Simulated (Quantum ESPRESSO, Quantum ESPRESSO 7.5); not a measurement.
**AlN layers in GaN along [001], stepped through the number of AlN bilayers**

Aim: how the results for AlN layers in GaN along [001] change with the number of AlN bilayers.

Method: plane-wave DFT, LDA, PseudoDojo norm-conserving pseudopotentials, in Quantum ESPRESSO 7.5.

**1. Set-up**

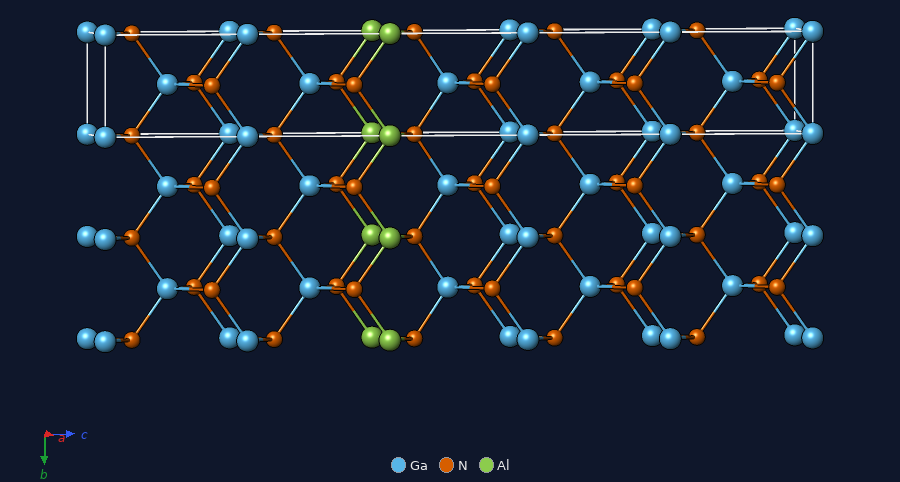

The cell as given, from the side, with the c axis across the page (gallium blue, nitrogen orange, aluminium green). 1×3×1 cells are drawn. Some periodic images of atoms are drawn too.

The cell holds 20 atoms: 9 Ga, 10 N and 1 Al. Its edges and angles: a = 3.159 Å, b = 3.159 Å, c = 22.204 Å, α = 90.0°, β = 90.0°, γ = 90.0°. The structure's axis is c.

Set-up: One periodic cell holds 2 cubic periods of GaN on each side, with one more bilayer where the count is odd; atoms stand on ideal sites, the AlN spacing set by elasticity on the lattice of GaN. pwcond gives T(E) at the zone centre across the current, about the valence top and the conduction bottom; energies count from the cell's highest filled level.

Members 3, 4, 5 and 6 took the same steps and show in the table alone.

**2. Ground state, 1**

The self-consistent run of this member.

Contents of m0.scf.in:

```
&control
  prefix = 'm0.scf'
  outdir = './out'
  pseudo_dir = './pseudo'
  calculation = 'scf'
  tprnfor = .true.
/
&system
  ibrav = 0
  nat = 20
  ntyp = 3
  ecutwfc = 61
  ecutrho = 244
  occupations = 'fixed'
  nbnd = 89
/
&electrons
  conv_thr = 1e-08
  mixing_beta = 0.4
  electron_maxstep = 120
/
ATOMIC_SPECIES
  Ga  69.7230  Ga.dojo-sr-lda-0.4.1-standard.upf
  N   14.0070  N.dojo-sr-lda-0.4.1-standard.upf
  Al  26.9815  Al.dojo-sr-lda-0.4.1-standard.upf
CELL_PARAMETERS angstrom
  3.15935309834149 0.00000000000000 0.00000000000000
  0.00000000000000 3.15935309834149 0.00000000000000
  0.00000000000000 0.00000000000000 22.20375054945055
ATOMIC_POSITIONS crystal
  Ga  0.000000000000 0.000000000000 0.000000000000
  N   0.500000000000 0.000000000000 0.050306816297
  Ga  0.500000000000 0.500000000000 0.100613632594
  N   0.000000000000 0.500000000000 0.150920448892
  Ga  0.000000000000 0.000000000000 0.201227265189
  N   0.500000000000 0.000000000000 0.251534081486
  Ga  0.500000000000 0.500000000000 0.301840897783
  N   0.000000000000 0.500000000000 0.352147714080
  Al  0.000000000000 0.000000000000 0.402454530378
  N   0.500000000000 0.000000000000 0.449693183703
  Ga  0.500000000000 0.500000000000 0.496931837028
  N   0.000000000000 0.500000000000 0.547238653325
  Ga  0.000000000000 0.000000000000 0.597545469622
  N   0.500000000000 0.000000000000 0.647852285920
  Ga  0.500000000000 0.500000000000 0.698159102217
  N   0.000000000000 0.500000000000 0.748465918514
  Ga  0.000000000000 0.000000000000 0.798772734811
  N   0.500000000000 0.000000000000 0.849079551108
  Ga  0.500000000000 0.500000000000 0.899386367406
  N   0.000000000000 0.500000000000 0.949693183703
K_POINTS automatic
  6 6 1 0 0 0
```

Run with:

```console
$ OMP_NUM_THREADS=1 mpirun -n 8 pw.x -nk 2 -in m0.scf.in > m0.scf.out
```

Output:

```text
Program PWSCF v.7.5 starts
[citation notice left out]

     Parallel version (MPI & OpenMP), running on       8 processor cores
     Number of MPI processes:                 8
     Threads/MPI process:                     1

     MPI processes distributed on     1 nodes
[...]
Current dimensions of program PWSCF are:
     Max number of different atomic species (ntypx) = 10
     Max number of k-points (npk) =  40000
     Max angular momentum in pseudopotentials (lmaxx) =  4
     Message from routine setup:
     using ibrav=0 with symmetry is DISCOURAGED, use correct ibrav instead

     K-points division:     npool     =       2
     R & G space division:  proc/nbgrp/npool/nimage =       4
     Subspace diagonalization in iterative solution of the eigenvalue problem:
     a serial algorithm will be used

     Parallelization info
     --------------------
     sticks:   dense  smooth     PW     G-vecs:    dense   smooth      PW
     Min         170     170     53                24000    24000    3955
     Max         171     171     54                24019    24019    3968
     Sum         681     681    213                96041    96041   15839

     Using Slab Decomposition

     bravais-lattice index     =            0
     lattice parameter (alat)  =       5.9703  a.u.
     unit-cell volume          =    1495.6131 (a.u.)^3
     number of atoms/cell      =           20
     number of atomic types    =            3
     number of electrons       =       170.00
     number of Kohn-Sham states=           89
     kinetic-energy cutoff     =      61.0000  Ry
     charge density cutoff     =     244.0000  Ry
     scf convergence threshold =      1.0E-08
     mixing beta               =       0.4000
     number of iterations used =            8  plain     mixing
     Exchange-correlation= SLA  PW   NOGX NOGC
                           (   1   4   0   0   0   0   0)

     celldm(1)=   5.970312  celldm(2)=   0.000000  celldm(3)=   0.000000
     celldm(4)=   0.000000  celldm(5)=   0.000000  celldm(6)=   0.000000

     crystal axes: (cart. coord. in units of alat)
               a(1) = (   1.000000   0.000000   0.000000 )
               a(2) = (   0.000000   1.000000   0.000000 )
               a(3) = (   0.000000   0.000000   7.027942 )

     reciprocal axes: (cart. coord. in units 2 pi/alat)
               b(1) = (  1.000000  0.000000  0.000000 )
               b(2) = (  0.000000  1.000000  0.000000 )
               b(3) = (  0.000000  0.000000  0.142289 )

     PseudoPot. # 1 for Ga read from file:
     ./pseudo/Ga.dojo-sr-lda-0.4.1-standard.upf
     Pseudo is Norm-conserving + core correction, Zval = 13.0
     Generated using ONCVPSP code by D. R. Hamann
     Using radial grid of 1858 points,  6 beta functions with:
                l(1) =   0
                l(2) =   0
                l(3) =   1
                l(4) =   1
                l(5) =   2
                l(6) =   2

     PseudoPot. # 2 for N  read from file:
     ./pseudo/N.dojo-sr-lda-0.4.1-standard.upf
     Pseudo is Norm-conserving + core correction, Zval =  5.0
     Generated using ONCVPSP code by D. R. Hamann
     Using radial grid of 1058 points,  4 beta functions with:
                l(1) =   0
                l(2) =   0
                l(3) =   1
                l(4) =   1

     PseudoPot. # 3 for Al read from file:
     ./pseudo/Al.dojo-sr-lda-0.4.1-standard.upf
     Pseudo is Norm-conserving + core correction, Zval =  3.0
     Generated using ONCVPSP code by D. R. Hamann
     Using radial grid of 1854 points,  6 beta functions with:
                l(1) =   0
                l(2) =   0
                l(3) =   1
                l(4) =   1
                l(5) =   2
                l(6) =   2

     atomic species   valence    mass     pseudopotential
     Ga               13.00    69.72300     Ga( 1.00)
     N                 5.00    14.00700     N ( 1.00)
     Al                3.00    26.98150     Al( 1.00)

      4 Sym. Ops. (no inversion) found

   Cartesian axes

     site n.     atom                  positions (alat units)
         1        Ga     tau(   1) = (   0.0000000   0.0000000   0.0000000  )
         2        N      tau(   2) = (   0.5000000   0.0000000   0.3535534  )
         3        Ga     tau(   3) = (   0.5000000   0.5000000   0.7071068  )
         4        N      tau(   4) = (   0.0000000   0.5000000   1.0606602  )
         5        Ga     tau(   5) = (   0.0000000   0.0000000   1.4142136  )
         6        N      tau(   6) = (   0.5000000   0.0000000   1.7677670  )
         7        Ga     tau(   7) = (   0.5000000   0.5000000   2.1213203  )
         8        N      tau(   8) = (   0.0000000   0.5000000   2.4748737  )
         9        Al     tau(   9) = (   0.0000000   0.0000000   2.8284271  )
        10        N      tau(  10) = (   0.5000000   0.0000000   3.1604176  )
        11        Ga     tau(  11) = (   0.5000000   0.5000000   3.4924082  )
        12        N      tau(  12) = (   0.0000000   0.5000000   3.8459616  )
        13        Ga     tau(  13) = (   0.0000000   0.0000000   4.1995149  )
        14        N      tau(  14) = (   0.5000000   0.0000000   4.5530683  )
        15        Ga     tau(  15) = (   0.5000000   0.5000000   4.9066217  )
        16        N      tau(  16) = (   0.0000000   0.5000000   5.2601751  )
        17        Ga     tau(  17) = (   0.0000000   0.0000000   5.6137285  )
        18        N      tau(  18) = (   0.5000000   0.0000000   5.9672819  )
        19        Ga     tau(  19) = (   0.5000000   0.5000000   6.3208353  )
        20        N      tau(  20) = (   0.0000000   0.5000000   6.6743887  )

     number of k points=    16
                       cart. coord. in units 2pi/alat
        k(    1) = (   0.0000000   0.0000000   0.0000000), wk =   0.0555556
        k(    2) = (   0.0000000   0.1666667   0.0000000), wk =   0.1111111
        k(    3) = (   0.0000000   0.3333333   0.0000000), wk =   0.1111111
        k(    4) = (   0.0000000  -0.5000000   0.0000000), wk =   0.0555556
        k(    5) = (   0.1666667   0.1666667   0.0000000), wk =   0.2222222
        k(    6) = (   0.1666667   0.3333333   0.0000000), wk =   0.2222222
        k(    7) = (   0.1666667  -0.5000000   0.0000000), wk =   0.1111111
        k(    8) = (   0.3333333   0.3333333   0.0000000), wk =   0.2222222
        k(    9) = (   0.3333333  -0.5000000   0.0000000), wk =   0.1111111
        k(   10) = (  -0.5000000  -0.5000000   0.0000000), wk =   0.0555556
[...]
k(   16) = (  -0.5000000   0.3333333   0.0000000), wk =   0.1111111

[...]
iteration # 13     ecut=    61.00 Ry     beta= 0.40
[...]
End of self-consistent calculation

          k = 0.0000 0.0000 0.0000 ( 12129 PWs)   bands (ev):

    -5.6565  -5.5208  -5.4558  -5.1436  -5.0743  -4.8107  -4.7517  -4.6550
    -4.6273  -4.3309  -3.4268  -3.3877  -3.3534  -3.3353  -3.3332  -3.3284
    -3.3034  -3.3017  -3.2994  -3.2590  -3.2566  -3.2486  -3.2309  -3.2243
    -3.2121  -3.2101  -3.1951  -3.1863  -3.1598  -3.1579  -3.1467  -3.1301
    -3.1013  -3.0998  -3.0497  -3.0489  -3.0478  -3.0208  -3.0155  -3.0153
    -3.0149  -3.0106  -3.0058  -2.9930  -2.9793  -2.9780  -2.9600  -2.9438
    -2.9304  -2.9233  -2.5973  -2.4331  -1.7400  -1.5512  -1.1292   4.1243
     4.6880   4.8734   6.0315   6.2651   7.3898   7.4875   7.5715   7.6727
     7.7100   7.7726   7.8038   7.8176   8.2518   8.2805   8.4000   8.4394
     9.0795   9.0841   9.1547   9.2696   9.2916   9.3751   9.8716   9.8749
    10.0562  10.0621  10.3011  10.3248  10.3260  12.4005  13.3673  13.4677
    13.5887

          k = 0.0000 0.1667 0.0000 ( 12097 PWs)   bands (ev):

    -5.4471  -5.3366  -5.2780  -5.0381  -4.9769  -4.7813  -4.7291  -4.6520
    -4.6221  -4.2890  -3.3978  -3.3780  -3.3134  -3.3116  -3.3023  -3.2899
    -3.2899  -3.2687  -3.2610  -3.2583  -3.2279  -3.2224  -3.2223  -3.2196
    -3.2152  -3.1920  -3.1830  -3.1763  -3.1454  -3.1207  -3.1090  -3.1016
    -3.0870  -3.0835  -3.0819  -3.0610  -3.0576  -3.0462  -3.0210  -3.0093
    -3.0036  -3.0007  -2.9901  -2.9769  -2.9605  -2.9473  -2.9436  -2.9391
    -2.9340  -2.8509  -2.3735  -2.1913  -1.5584  -1.3575  -0.9988   4.2731
     4.5068   4.7201   5.3060   5.5076   6.4016   6.4850   6.5814   6.9905
     7.0137   7.6206   7.7801   7.8145   7.9129   8.0333   8.1926   8.2079
     8.4316   8.6048   8.7481   9.1628   9.3576   9.3746   9.4001   9.8089
     9.8504  10.0247  10.0386  10.0448  10.2459  13.6488  14.0152  14.1412
    14.4009

          k = 0.0000 0.3333 0.0000 ( 12023 PWs)   bands (ev):

    -5.0173  -4.9734  -4.9381  -4.8566  -4.8186  -4.7492  -4.7116  -4.6655
    -4.6392  -4.2008  -3.3728  -3.3582  -3.2637  -3.2624  -3.2578  -3.2551
    -3.2540  -3.2495  -3.2481  -3.2434  -3.2375  -3.2353  -3.2256  -3.2177
    -3.1883  -3.1690  -3.1598  -3.1346  -3.1075  -3.0987  -3.0469  -3.0324
    -3.0309  -3.0161  -3.0111  -3.0028  -3.0020  -2.9909  -2.9871  -2.9848
    -2.9798  -2.9670  -2.9638  -2.9502  -2.9488  -2.8636  -2.7557  -2.7321
    -2.4532  -2.3182  -1.8955  -1.6961  -1.3533  -1.1764  -1.0391   3.5891
     3.7978   3.8258   3.9907   4.3147   4.4834   4.7051   5.6752   5.7616
     5.8785   6.5808   6.9267   7.0324   8.1876   8.4232   8.5439   8.5500
     8.5839   8.6306   8.8642   8.9966   9.1913   9.2571   9.3035   9.4563
     9.4977   9.5211   9.6973   9.8251   9.9332  15.0513  15.0642  15.1251
    15.2325

          k = 0.0000-0.5000 0.0000 ( 11958 PWs)   bands (ev):

    -4.7940  -4.7675  -4.7565  -4.7545  -4.7440  -4.7429  -4.7414  -4.7324
    -4.7315  -4.1432  -3.3691  -3.3523  -3.2537  -3.2515  -3.2483  -3.2440
    -3.2412  -3.2405  -3.2384  -3.2346  -3.2340  -3.2339  -3.2201  -3.2139
    -3.1984  -3.1917  -3.1737  -3.1656  -3.1323  -3.0767  -3.0139  -3.0097
    -3.0054  -3.0009  -2.9871  -2.9863  -2.9860  -2.9736  -2.9686  -2.9664
    -2.9653  -2.9543  -2.9523  -2.9498  -2.9490  -2.3061  -2.1217  -1.8501
    -1.8221  -1.7865  -1.7610  -1.6761  -1.6474  -1.5908  -1.5847   2.9835
     3.2228   3.2279   3.3991   3.9048   4.0869   4.1075   4.3573   4.8433
     5.2012   6.9101   7.0124   7.8541   7.9374   8.0438   8.0584   8.5946
     9.0693   9.1493   9.1993   9.2028   9.2429   9.3159   9.3168   9.3251
     9.3348   9.3523   9.3532   9.3672   9.3697  15.2875  15.2922  15.3232
    15.5641

          k = 0.1667 0.1667 0.0000 ( 12057 PWs)   bands (ev):

    -5.2602  -5.1720  -5.1248  -4.9407  -4.8959  -4.7487  -4.7059  -4.6424
    -4.6146  -4.2594  -3.4029  -3.3341  -3.2797  -3.2696  -3.2678  -3.2609
    -3.2579  -3.2575  -3.2460  -3.2407  -3.2261  -3.2226  -3.2037  -3.1987
    -3.1905  -3.1846  -3.1753  -3.1699  -3.1551  -3.1309  -3.1222  -3.1024
    -3.0708  -3.0638  -3.0510  -3.0367  -3.0287  -3.0208  -3.0107  -3.0079
    -3.0022  -3.0003  -2.9869  -2.9761  -2.9727  -2.9657  -2.9579  -2.9513
    -2.7717  -2.6570  -2.1651  -1.9757  -1.4029  -1.1972  -0.8902   4.4043
     4.5132   4.7231   5.1245   5.3103   6.1415   6.1998   6.5821   6.7507
     6.7858   6.7986   7.2414   7.2817   7.3938   7.3985   7.6048   7.6248
     8.1203   8.1938   8.2855   8.8141   8.8533   9.0159   9.1610   9.4724
     9.5062   9.7099   9.7738   9.9070   9.9188  14.3985  14.7321  14.8142
    15.3608

          k = 0.1667 0.3333 0.0000 ( 12029 PWs)   bands (ev):

    -4.9066  -4.8739  -4.8444  -4.7860  -4.7568  -4.7060  -4.6793  -4.6436
    -4.6239  -4.1627  -3.3646  -3.3210  -3.2510  -3.2440  -3.2401  -3.2341
    -3.2330  -3.2256  -3.2229  -3.2128  -3.2109  -3.2089  -3.2070  -3.1953
    -3.1841  -3.1727  -3.1561  -3.1414  -3.1386  -3.1099  -3.0871  -3.0571
    -3.0395  -3.0277  -3.0153  -3.0140  -3.0096  -2.9927  -2.9912  -2.9836
    -2.9782  -2.9723  -2.9699  -2.9665  -2.9620  -2.7587  -2.6051  -2.5740
    -2.2602  -2.1243  -1.7198  -1.5246  -1.2219  -1.0536  -0.9350   3.8304
     4.0395   4.0645   4.2196   4.4488   4.6542   4.8750   5.7197   5.8071
     6.1075   6.4442   6.6031   6.6612   7.2485   7.3392   7.5047   7.9279
     8.0543   8.1016   8.1448   8.4722   8.6731   8.8164   8.9398   8.9710
     9.0254   9.0452   9.0706   9.3829   9.3871  15.3707  15.5534  15.5622
    16.1350

[...]
highest occupied, lowest unoccupied level (ev):    10.3260   12.4005

!    total energy              =   -1587.26823932 Ry
     estimated scf accuracy    <          4.0E-09 Ry

     The total energy is the sum of the following terms:
     one-electron contribution =    -647.59669528 Ry
     hartree contribution      =     483.21267356 Ry
     xc contribution           =    -434.51945753 Ry
     ewald contribution        =    -988.36476007 Ry

     convergence has been achieved in  13 iterations

     Forces acting on atoms (cartesian axes, Ry/au):

     atom    1 type  1   force =     0.00000000    0.00000000    0.00013645
     atom    2 type  2   force =     0.00000000    0.00000000   -0.00013262
     atom    3 type  1   force =     0.00000000    0.00000000    0.00014615
     atom    4 type  2   force =     0.00000000    0.00000000   -0.00010005
     atom    5 type  1   force =     0.00000000    0.00000000    0.00008720
     atom    6 type  2   force =     0.00000000    0.00000000   -0.00129764
     atom    7 type  1   force =     0.00000000    0.00000000    0.00067017
     atom    8 type  2   force =     0.00000000    0.00000000    0.04074026
     atom    9 type  3   force =     0.00000000    0.00000000   -0.03936460
     atom   10 type  2   force =     0.00000000    0.00000000   -0.04318939
     atom   11 type  1   force =     0.00000000    0.00000000    0.03959121
     atom   12 type  2   force =     0.00000000    0.00000000    0.00268220
     atom   13 type  1   force =     0.00000000    0.00000000    0.00009973
     atom   14 type  2   force =     0.00000000    0.00000000   -0.00013048
     atom   15 type  1   force =     0.00000000    0.00000000    0.00017043
     atom   16 type  2   force =     0.00000000    0.00000000   -0.00014428
     atom   17 type  1   force =     0.00000000    0.00000000    0.00015561
     atom   18 type  2   force =     0.00000000    0.00000000   -0.00013552
     atom   19 type  1   force =     0.00000000    0.00000000    0.00014678
     atom   20 type  2   force =     0.00000000    0.00000000   -0.00013160

     Total force =     0.081558     Total SCF correction =     0.000098

[...]
=------------------------------------------------------------------------------=
   JOB DONE.
=------------------------------------------------------------------------------=
```

Run time: 2.1 min. Hardware: 8 MPI ranks of Arm Neoverse N1, shared host; peak memory 0.97 GiB; 17 min of CPU time.

Read from the output:

* free energy: -21595.8846 eV
* valence top, on the run's zero: 10.33 eV
* conduction bottom, on the run's zero: 12.40 eV
* gap by band count: 2.074 eV

(Part 1 of 3 ends here.)

[Logs are printed without paths, hosts, clocks, repeated set-up lines and the standing remarks that a program may print on its own settings, such as how far it seeks lower states.]

[Hosts, paths, dates, database ids (printed as entryN), source tags and the programs' standing remarks are cut or masked in the printed files.]

[Maps of the electrostatic potential energy from the unnamed code leave out the sawtooth potential of an applied field or a dipole correction, so their vacuum need not be flat; planar profiles and work functions include it.]
